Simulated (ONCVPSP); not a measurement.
Pseudopotential generation for S

- system: sulfur (S, Z = 16), core [Ne], reference valence 3s2 3p3.5 (an ion of charge +0.5), valence charge 6.
- method: ONCV potential, PBE, scalar-relativistic, made with ONCVPSP 4.0.1

### The program's output (extracts)
```
ONCVPSP  (Optimized Norm-Conservinng Vanderbilt PSeudopotential)
scalar-relativistic version 4.0.1

#   n    l    f        energy (Ha)
    1    0    2.00    -8.8624399E+01
    2    0    2.00    -7.9845984E+00
    2    1    6.00    -5.9562989E+00
    3    0    2.00    -8.1739696E-01
    3    1    3.50    -4.3009956E-01

Reference configufation results
  iterations    23
  all-electron total energy (Ha)   -3.98874653D+02

Begin loop to  construct optimized pseudo wave functions
and semi-local pseudopoentials for all angular momenta

Calculating optimized projector #   1

 for l=   0

    Fraction of norm inside rc  0.479249
    Optimizing pswf for qcut=   4.39 a_B^-1,  ecut=   9.63 Ha
    Residual kinetic energy error=  3.14D-03 Ha

    Energy error per electron        Cutoff
         Ha          eV             Ha
         0.01000     0.27211        7.66
         0.00100     0.02721       19.56
         0.00010     0.00272       66.21
         0.00001     0.00027       77.21

   Wellstate for l =  1  n =  4
     eigenvalue =   0.8699
     asymptotic potential =   1.3699
     half-point radius =  3.1561

   Wellstate for l =  1  n =  5
     eigenvalue =   2.1699
     asymptotic potential =   2.6699
     half-point radius =  3.4977

Calculating optimized projector #   1

 for l=   1

    Fraction of norm inside rc  0.308350
    Optimizing pswf for qcut=   6.61 a_B^-1,  ecut=  21.87 Ha
    Residual kinetic energy error=  3.48D-06 Ha

    Energy error per electron        Cutoff
         Ha          eV             Ha
         0.01000     0.27211        4.16
         0.00100     0.02721       10.71
         0.00010     0.00272       16.52
         0.00001     0.00027       20.24

Calculating optimized projector #   2

 for l=   1

    Fraction of norm inside rc  0.172442
    Optimizing pswf for qcut=   6.61 a_B^-1,  ecut=  21.87 Ha
    Residual kinetic energy error=  1.35D-04 Ha

    Energy error per electron        Cutoff
         Ha          eV             Ha
         0.01000     0.27211        4.92
         0.00100     0.02721        8.98
         0.00010     0.00272       31.14
         0.00001     0.00027      113.49

Calculating optimized projector #   3

 for l=   1

    Fraction of norm inside rc  0.098958
    Optimizing pswf for qcut=   6.61 a_B^-1,  ecut=  21.87 Ha
    Residual kinetic energy error=  9.47D-04 Ha

    Energy error per electron        Cutoff
         Ha          eV             Ha
         0.01000     0.27211        6.23
         0.00100     0.02721       21.10
         0.00010     0.00272      131.58
         0.00001     0.00027      157.95

   Wellstate for l =  2  n =  4
     eigenvalue =   0.4600
     asymptotic potential =   0.9600
     half-point radius =  5.9787

   Wellstate for l =  2  n =  5
     eigenvalue =   3.1600
     asymptotic potential =   3.6600
     half-point radius =  3.1077

Calculating optimized projector #   1

 for l=   2

    Fraction of norm inside rc  0.133260
    Optimizing pswf for qcut=   6.50 a_B^-1,  ecut=  21.14 Ha
    Residual kinetic energy error=  1.34D-03 Ha

    Energy error per electron        Cutoff
         Ha          eV             Ha
         0.01000     0.27211       14.45
         0.00100     0.02721       22.58
         0.00010     0.00272      106.90
         0.00001     0.00027      130.33

Calculating optimized projector #   2

 for l=   2

    Fraction of norm inside rc  0.127556
    Optimizing pswf for qcut=   6.50 a_B^-1,  ecut=  21.14 Ha
    Residual kinetic energy error=  1.93D-02 Ha

    Energy error per electron        Cutoff
         Ha          eV             Ha
         0.01000     0.27211       23.27
         0.00100     0.02721       45.70
         0.00010     0.00272      117.95
         0.00001     0.00027      150.11

Construct Vanderbilt / Kleinmman-Bylander projectors

B matrix Hermiticity error, ll=   1
   1   2    7.0982E-05
   1   3   -1.2882E-04
   2   3    6.0499E-05

  Orthonormal projector coefficients -3.6921E+01  1.9534E+00  3.7624E-01

B matrix Hermiticity error, ll=   2
   1   2    7.5109E-05

  Orthonormal projector coefficients -7.2848E+00 -2.9441E+00

Pseudoatom total energy   -9.907414

Diagnostic tests using Vanderbilt-Kleinman-Bylander pseudopotentials
  1 or more projectors used as specified by nproj input data

   l    rcore       rmatch      e in        delta e   norm test  slope test

   0   1.5559626   1.6032050  -0.8173970  -0.0000057   0.9999990   1.0000206

   1   1.5011057   1.5466825  -0.4300996   0.0000001   1.0000310   0.9999221
   1   1.5011057   1.5466825   0.8699004   0.0000063   1.0001480   1.0001480
   1   1.5011057   1.5466825   2.1699004   0.0000015   1.0002099   1.0002099

   2   1.5011057   1.5466825   0.4600000   0.0000111   1.0000576   1.0000576
   2   1.5011057   1.5466825   3.1600000   0.0000071   1.0001839   1.0001839

 Testing for bound ghosts
   n   l    E NL Schr. Eq   E Basis Diag.   E Cutoff

   1   0       -0.817403       -0.814894     77.28

       1                       -3.093491    174.56  WARNING - GHOST(-)
   2   1       -0.430099       -0.414749    174.56

 Testing for highly-localized positive-energy ghosts
       l    <radius>/rc     E Basis Diag.   E Cutoff

Test configuration 0

   n   l     f        eae           eps        diff
   1   0  2.0000  -88.62439877
   2   0  2.0000   -7.98459843
   2   1  6.0000   -5.95629888
   3   0  2.0000   -0.81739696   -0.81740269   -5.74D-06
   3   1  3.5000   -0.43009956   -0.43009944    1.20D-07

    Total energies and differences
      AE_ref= -3.98874653D+02  AE_tst= -3.98874653D+02  dif=  0.00D+00
      PS_ref= -9.90741370D+00  PS_tst= -9.90741370D+00  dif=  3.55D-15
      PSP excitation error= -3.55D-15

Test configuration 1

   n   l     f        eae           eps        diff
   1   0  2.0000  -88.41652986
   2   0  2.0000   -7.78014389
   2   1  6.0000   -5.75147815
   3   0  2.0000   -0.63416348   -0.63419092   -2.74D-05
   3   1  4.0000   -0.25756665   -0.25759744   -3.08D-05

    Total energies and differences
      AE_ref= -3.98874653D+02  AE_tst= -3.99045897D+02  dif= -1.71D-01
      PS_ref= -9.90741370D+00  PS_tst= -1.00786810D+01  dif= -1.71D-01
      PSP excitation error=  2.35D-05

Test configuration 2

   n   l     f        eae           eps        diff
   1   0  2.0000  -88.85691563
   2   0  2.0000   -8.21160838
   2   1  6.0000   -6.18387562
   3   0  2.0000   -1.01539259   -1.01530365    8.89D-05
   3   1  3.0000   -0.61723853   -0.61710423    1.34D-04

    Total energies and differences
      AE_ref= -3.98874653D+02  AE_tst= -3.98613400D+02  dif=  2.61D-01
      PS_ref= -9.90741370D+00  PS_tst= -9.64617029D+00  dif=  2.61D-01
      PSP excitation error=  9.83D-06

Test configuration 3

   n   l     f        eae           eps        diff
   1   0  2.0000  -89.38912480
   2   0  2.0000   -8.72563029
   2   1  6.0000   -6.69971000
   3   0  2.0000   -1.44776377   -1.44707136    6.92D-04
   3   1  2.0000   -1.02822291   -1.02721174    1.01D-03

    Total energies and differences
      AE_ref= -3.98874653D+02  AE_tst= -3.97794495D+02  dif=  1.08D+00
      PS_ref= -9.90741370D+00  PS_tst= -8.82769821D+00  dif=  1.08D+00
      PSP excitation error=  4.42D-04

Test configuration 4

   n   l     f        eae           eps        diff
   1   0  2.0000  -88.52172130
   2   0  2.0000   -7.88343995
   2   1  6.0000   -5.85369650
   3   1  6.0000   -0.29678468   -0.29684882   -6.41D-05

    Total energies and differences
      AE_ref= -3.98874653D+02  AE_tst= -3.98283720D+02  dif=  5.91D-01
      PS_ref= -9.90741370D+00  PS_tst= -9.31624512D+00  dif=  5.91D-01
      PSP excitation error= -2.36D-04
```

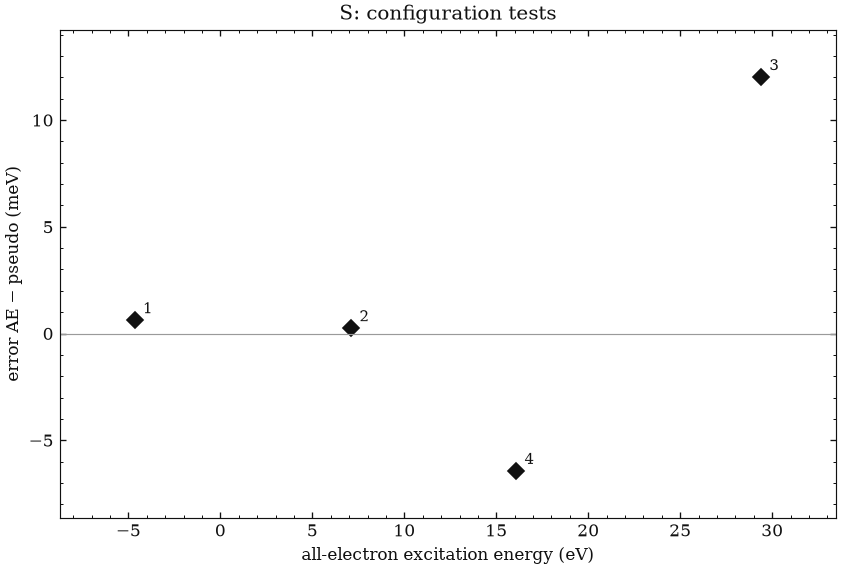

*Errors, all-electron minus pseudo, of the energies of valence configurations relative to the unpolarised reference 3s2 3p3.5. Points: 1 = 3s2 3p4; 2 = 3s2 3p3; 3 = 3s2 3p2; 4 = 3s0 3p6.*

- Worst configuration: 3s2 3p2 (charge +2): the error is +12 meV on an all-electron energy of +29.39 eV relative to the reference, or 0.041 %.
- Errors in meV: 3s2 3p4: +0.6; 3s2 3p3: +0.3; 3s2 3p2: +12; 3s0 3p6: -6.4.
- Configurations within 10 meV and within 50 meV: 3 and 4 of 4. The potential isn't sound: its ghost test gives GHOST(-) flagged for p at -84.2 eV; no localised positive-energy state flagged.

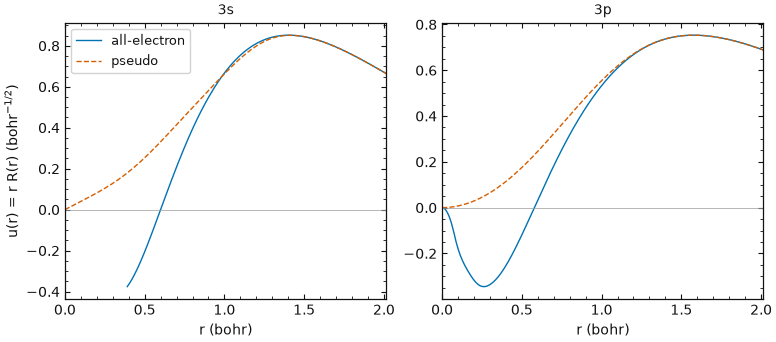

*All-electron valence functions (solid) with their pseudo partners (dashed). The innermost oscillations of some all-electron curves aren't drawn. Reference configuration 3s2 3p3.5.*

- Matching radii: 3s at 1.55 bohr; 3p at 1.50 bohr. The curves merge smoothly, so the plot gives these only roughly.
- Nodes of the pseudo-waves: 3s has no node; 3p has no node.

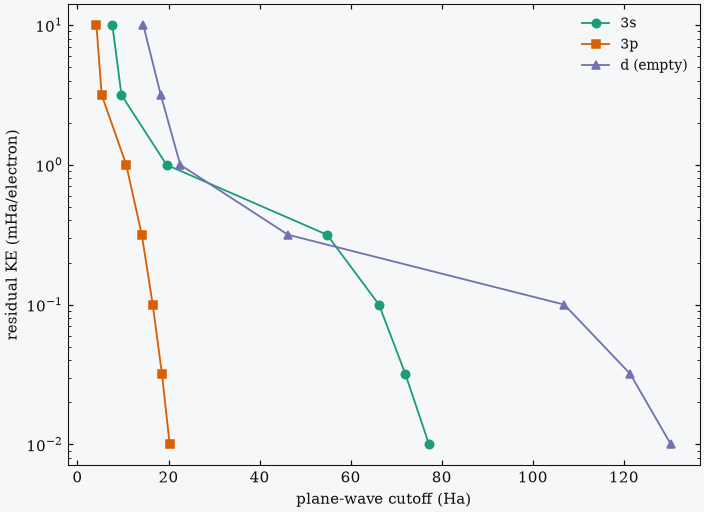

*Residual kinetic energy of the pseudo-waves (the first of each channel, and further valence shells) beyond the plane-wave cutoff, as the generator prints it.*

- Cutoffs for the occupied states: 20 Ha for 1 mHa and 66 Ha for 0.1 mHa per electron. The first is set by 3s.
- Cutoffs for 1 mHa per electron: d (empty): 23 Ha; 3s: 20 Ha; 3p: 11 Ha.
- Hardest wave at 1 mHa per electron: d (empty), with rc = 1.50 bohr and qcut = 6.5 1/bohr. The optimisation minimises, but can't always remove, the kinetic energy above qcut²/2 = 21.1 Ha, and a larger rc would as a rule soften the wave at some cost in transferability.

### The input
```
# ATOM AND REFERENCE CONFIGURATION
# atsym  z   nc   nv     iexc    psfile
  S 16.00    3    2        4      upf
#
#   n    l    f
    1    0    2.00
    2    0    2.00
    2    1    6.00
    3    0    2.00
    3    1    3.50
#
# PSEUDOPOTENTIAL AND OPTIMIZATION
# lmax
    2
#
#   l,   rc,      ep,       ncon, nbas, qcut
    0    1.55    0.00    4    8    4.40
    1    1.50    0.00    4    8    6.60
    2    1.50    0.46    5    9    6.50
#
# LOCAL POTENTIAL
# lloc, lpopt,  rc(5),   dvloc0
    4    2    1.20    2.00
#
# VANDERBILT-KLEINMAN-BYLANDER PROJECTORs
# l, nproj, debl
    0    1    2.60
    1    3    1.30
    2    2    2.70
#
# MODEL CORE CHARGE
# icmod, fcfact, rcfact
    0    0.00    0.00
#
# LOG DERIVATIVE ANALYSIS
# epsh1, epsh2, depsh
   -2.00    5.00    0.02
#
# OUTPUT GRID
# rlmax, drl
    6.00    0.01
#
# TEST CONFIGURATIONS
# ncnf
    4
# nvcnf
#   n    l    f
    2
    3    0    2.00
    3    1    4.00
#
    2
    3    0    2.00
    3    1    3.00
#
    2
    3    0    2.00
    3    1    2.00
#
    2
    3    0    0.00
    3    1    6.00
#
```

Command:
```bash
oncvpsp.x < S.dat > S.out
```

### Summary

- outcome: generated, with a ghost state
- cutoffs needed: 20 Ha and 66 Ha (the cutoffs at which the residual kinetic energy of the hardest occupied pseudo-wave falls to 1 and 0.1 mHa per electron)
- ghost test: GHOST(-) flagged for p at -84.2 eV; no localised positive-energy state flagged
- largest excitation error: +12 meV (all-electron minus pseudo) for 3s2 3p2, out of 4 test configurations
- range over which the phases arctan(r R′/R) at the test radius agree within 0.05 rad (a looser test near the poles than one of phase shifts): s: up to about 1.6 Ha; p: over the whole range computed; d: over the whole range computed; f: not judged, local potential alone
- hardware: 1 CPU thread, shared host
- wall time: 2.6 s

### Remarks

The potential has a bound ghost state, so it can't be used as it stands. The scattering phases part by more than π/2 and stay apart in s from about 3.3 Ha: a level there is either far displaced or one that only the pseudo-atom has.
